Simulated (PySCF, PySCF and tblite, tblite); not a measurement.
# C₅H₈O: a path driven as ring inversion, and NMR exchange, part 2 of 2

PySCF and tblite. Atoms count from 0.

### 10 Single-point energy, saddle of leg 1: PBE0/IGLO-II

What the job is given:

```
{"job": {"kind": "sp", "xc": "PBE0", "basis": "IGLO-II", "pop": false}, "charge": 0, "multiplicity": 1}
C      1.944263    -0.297951     0.468448
C      0.701454    -0.017305     0.124889
C     -0.330892    -0.977111    -0.394071
C     -1.649682    -0.206988    -0.248338
O     -1.350651     1.133917     0.111331
C      0.046535     1.332810     0.183838
H      2.338929    -1.296070     0.390144
H      2.615339     0.461097     0.830852
H     -0.335714    -1.909993     0.167817
H     -0.126148    -1.212902    -1.440877
H     -2.280111    -0.634399     0.540804
H     -2.225895    -0.199559    -1.181105
H      0.276165     1.869538     1.110203
H      0.376409     1.954916    -0.663934
```

Standard output:

```text
coarse grid: 11480 points
cycle   1  E = -270.2167335545  dE =  8.313e-01  |g| = 5.921e-01  |ddm| = 2.877e+00
cycle   2  E = -270.1591021138  dE =  5.763e-02  |g| = 8.328e-01  |ddm| = 1.238e+00
cycle   3  E = -270.2839221266  dE = -1.248e-01  |g| = 9.371e-02  |ddm| = 7.931e-01
cycle   4  E = -270.2854209855  dE = -1.499e-03  |g| = 3.595e-02  |ddm| = 8.541e-02
cycle   5  E = -270.2857208741  dE = -2.999e-04  |g| = 8.164e-03  |ddm| = 3.458e-02
cycle   6  E = -270.2857310779  dE = -1.020e-05  |g| = 4.258e-03  |ddm| = 8.224e-03
cycle   7  E = -270.2857354257  dE = -4.348e-06  |g| = 3.951e-04  |ddm| = 2.984e-03
final grid: 110224 points
cycle   8  E = -270.2792649330  dE = -6.180e-05  |g| = 1.095e-02  |ddm| = 2.689e-02
cycle   9  E = -270.2792438058  dE =  2.113e-05  |g| = 1.552e-02  |ddm| = 1.623e-02
cycle  10  E = -270.2792865750  dE = -4.277e-05  |g| = 1.492e-03  |ddm| = 1.080e-02
cycle  11  E = -270.2792870250  dE = -4.499e-07  |g| = 2.496e-04  |ddm| = 1.298e-03
cycle  12  E = -270.2792870350  dE = -1.004e-08  |g| = 1.397e-04  |ddm| = 2.445e-04
cycle  13  E = -270.2792870397  dE = -4.682e-09  |g| = 2.738e-05  |ddm| = 1.182e-04
cycle  14  E = -270.2792870398  dE = -1.639e-10  |g| = 3.971e-06  |ddm| = 2.445e-05
converged SCF energy = -270.2792870398
```

It took 7.8 s on 1 thread of Arm Neoverse V1, shared host; peak memory 0.59 GiB.

In short: HOMO -6.95 eV, LUMO 0.07 eV; dipole 1.59 D.

### 11 Second level: PBE0/IGLO-II + D3(BJ)

What the job is given:

```
{"job": {"smiles": "C=C1CCOC1", "charge": 0, "mult": 1, "motion": "ring", "what": "5-membered ring", "atoms": [1, 2, 3, 4, 5], "ring": [1, 2, 3, 4, 5], "study": "path", "level": {"kind": "nmr", "xc": "PBE0", "basis": "IGLO-II", "wide": true}, "fields": [200, 300, 400], "first": 1, "seed": 625, "kind": "pathvar"}, "charge": 0, "multiplicity": 1}
C      1.957764    -0.288781     0.267154
C      0.702123    -0.028731    -0.042654
C     -0.335430    -1.000527    -0.535949
C     -1.624402    -0.178924    -0.416427
O     -1.236695     1.168846    -0.583350
C      0.022686     1.316147     0.039414
H      2.362755    -1.283152     0.193669
H      2.627832     0.482642     0.604898
H     -0.364354    -1.918366     0.048437
H     -0.137013    -1.257263    -1.578860
H     -2.074582    -0.322460     0.578277
H     -2.367835    -0.406216    -1.180761
H     -0.101883     1.609323     1.094960
H      0.568356     2.106988    -0.479717
```

Standard output:

```text
stationary points (kcal/mol above the start)
  n  kind          group   xTB      DFT    lowest mode
  0  minimum      C1       0.00     0.00      87.4
  1  saddle       C1       1.55     2.28    -149.6
  2  minimum      C1       0.00     0.00      87.5

GFN2-xTB energies: T/K, barrier G, reaction G (kcal/mol), k forward, k back (1/s)
 150.00     1.23     0.00   9.99e+10      1e+11
 200.00     1.28     0.00   3.34e+11   3.35e+11
 250.00     1.35     0.00   6.92e+11   6.94e+11
 298.15     1.43     0.00   1.11e+12   1.11e+12
 350.00     1.54     0.00   1.59e+12   1.59e+12
 400.00     1.66     0.00   2.06e+12   2.06e+12
 500.00     1.95     0.00   2.94e+12   2.94e+12

PBE0/pcSseg-1 + D3(BJ), IEF-PCM tetrahydrofuran energies: T/K, barrier G, reaction G (kcal/mol), k forward, k back (1/s)
 150.00     1.95     0.00   8.94e+09   8.97e+09
 200.00     2.00     0.00   5.47e+10   5.48e+10
 250.00     2.07     0.00   1.63e+11   1.63e+11
 298.15     2.15     0.00   3.29e+11    3.3e+11
 350.00     2.26     0.00   5.65e+11   5.66e+11
 400.00     2.38     0.00   8.32e+11   8.33e+11
 500.00     2.67     0.00   1.43e+12   1.43e+12

PBE0/IGLO-II + D3(BJ) energies: T/K, barrier G, reaction G (kcal/mol), k forward, k back (1/s)
 150.00     1.96     0.00   8.69e+09   8.72e+09
 200.00     2.01     0.00   5.35e+10   5.37e+10
 250.00     2.07     0.00    1.6e+11    1.6e+11
 298.15     2.16     0.00   3.25e+11   3.25e+11
 350.00     2.27     0.00   5.59e+11   5.59e+11
 400.00     2.39     0.00   8.24e+11   8.25e+11
 500.00     2.67     0.00   1.41e+12   1.41e+12
```

Run time: 53 s. Hardware: 1 thread of Arm Neoverse V1, shared host; peak memory 0.81 GiB. This counts the runs that the step sums up.

Barriers by level (kcal/mol; entropies in cal/(mol K)). Zero-point and thermal terms come from xTB in every row. ΔG‡ leaves symmetry out; the rate counts equivalent paths (a factor of 2); effective ΔG‡, where given, is the barrier that would give that rate by Eyring's equation alone:

```csv
level,ΔE‡,with zero-point,ΔH‡,ΔS‡,ΔG‡ (298 K),ΔE of reaction,k at 298 K (1/s),effective ΔG‡
GFN2-xTB,1.55,1.23,0.92,-1.7,1.43,0.00,1.1e+12,1.02
"PBE0/pcSseg-1 + D3(BJ), IEF-PCM tetrahydrofuran",2.27,1.95,1.64,-1.7,2.15,0.00,3.3e+11,1.74
PBE0/IGLO-II + D3(BJ),2.28,1.95,1.65,-1.7,2.16,0.00,3.2e+11,1.75
```

### 12 Nudged elastic band, band settings drawn wide

What the job is given:

```
{"job": {"images": 11, "spring": 0.05, "start": "idpp", "climb": false, "fmax": 0.1, "method": "GFN1-xTB", "steps": 200, "xc": "GFN1-xTB", "basis": "xTB", "kind": "neb"}, "charge": 0, "multiplicity": 1}
C      1.957764    -0.288781     0.267154
C      0.702123    -0.028731    -0.042654
C     -0.335430    -1.000527    -0.535949
C     -1.624402    -0.178924    -0.416427
O     -1.236695     1.168846    -0.583350
C      0.022686     1.316147     0.039414
H      2.362755    -1.283152     0.193669
H      2.627832     0.482642     0.604898
H     -0.364354    -1.918366     0.048437
H     -0.137013    -1.257263    -1.578860
H     -2.074582    -0.322460     0.578277
H     -2.367835    -0.406216    -1.180761
H     -0.101883     1.609323     1.094960
H      0.568356     2.106988    -0.479717
```

Standard output:

```text
image   E - E0 / eV
  0       0.0000
  1      -0.0204
  2      -0.0218
  3      -0.0173
  4      -0.0118
  5      -0.0094
  6      -0.0116
  7      -0.0169
  8      -0.0213
  9      -0.0201
 10       0.0001
```

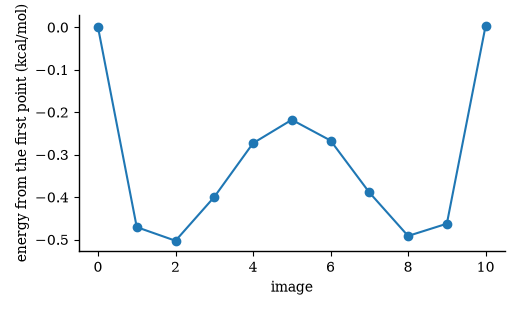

Energy along the band.

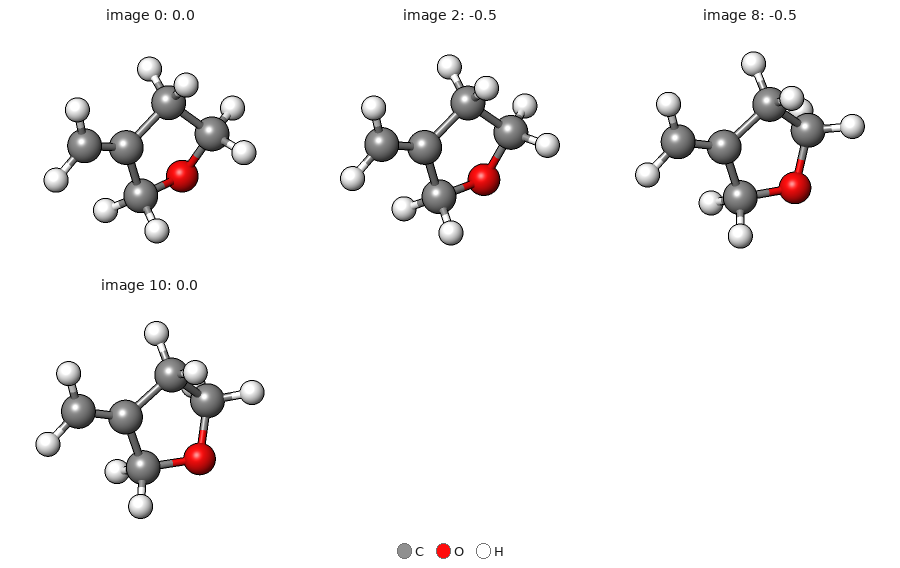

Images along the band, with energies in kcal/mol.

### 13 Results

What follows sums up all 2 parts.

```
                                                 quantity                              value
barrier (PBE0/pcSseg-1 + D3(BJ), IEF-PCM tetrahydrofuran)   ΔE‡ 2.3, ΔG‡(298 K) 2.1 kcal/mol
                                       barrier (GFN2-xTB)                   ΔE‡ 1.6 kcal/mol
                                            rate at 298 K                        3.3e+11 s⁻¹
                                          end of the path  the start, renumbered or mirrored
                                    coalescence of 1H H10                    44 K at 400 MHz
```

What this shows: The barrier is 2.3 kcal/mol at the DFT level (xTB: 1.6); with thermal terms and the count of paths the DFT value gives a rate of 3.3e+11 s⁻¹ at 298 K. An error of 1.4 kcal/mol changes that rate tenfold. The 1H lines of H10 and its partners, 180 Hz apart at 400 MHz, merge at 44 K, so by this path alone the exchange at 298 K is fast for them; other paths were not followed.
